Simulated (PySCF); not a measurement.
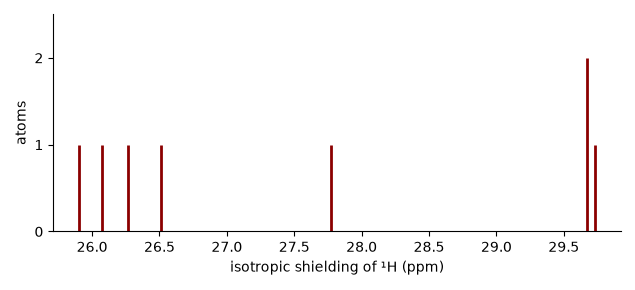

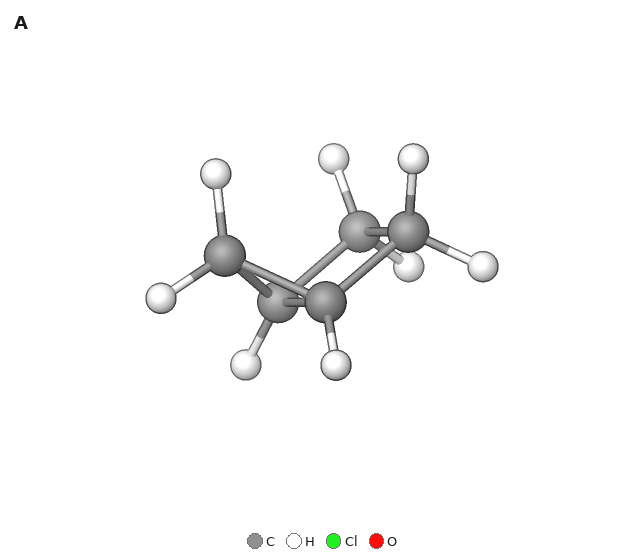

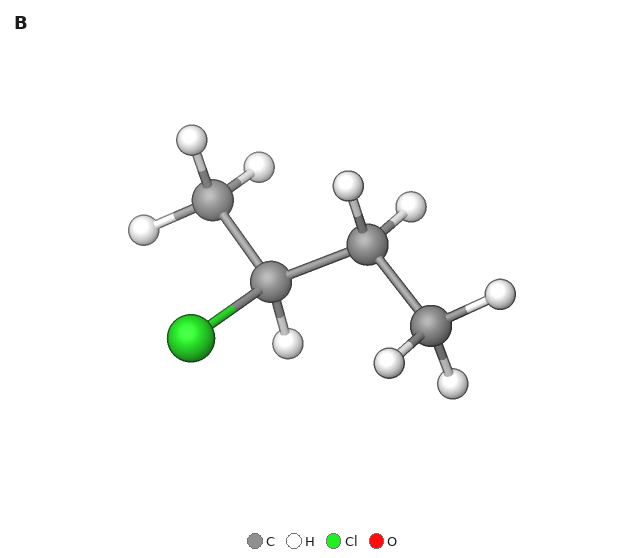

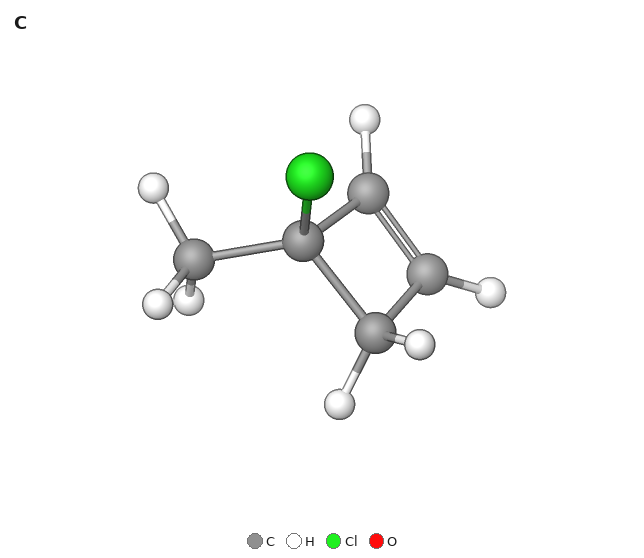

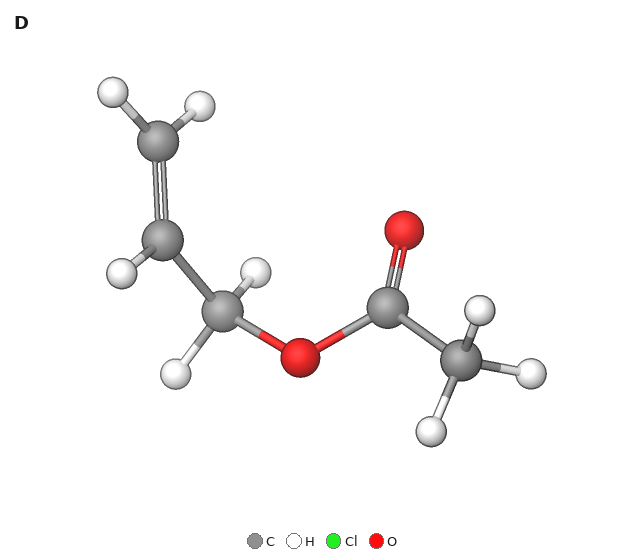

The sticks are computed shieldings of one of the molecules, for one fixed geometry (PBE0-D3(BJ)/def2-SVP) with near-equal lines merged to their mean. Low shielding means a high chemical shift. Method: GIAO WP04/pcSseg-2 NMR shielding, non-relativistic, gas phase (PySCF 2.14.0).

> Which molecule gives this pattern?

D, `C=CCOC(C)=O`. Its 8 H atoms give lines at 25.90, 26.07, 26.27, 26.51, 27.77, 29.67 (2 atoms), 29.73 ppm.

Timing: 4 timed runs behind this (WP04/pcSseg-2 NMR shielding; inputs of 13 to 15 atoms) needed 34 to 75 s of wall time each, on one thread (processor not recorded).
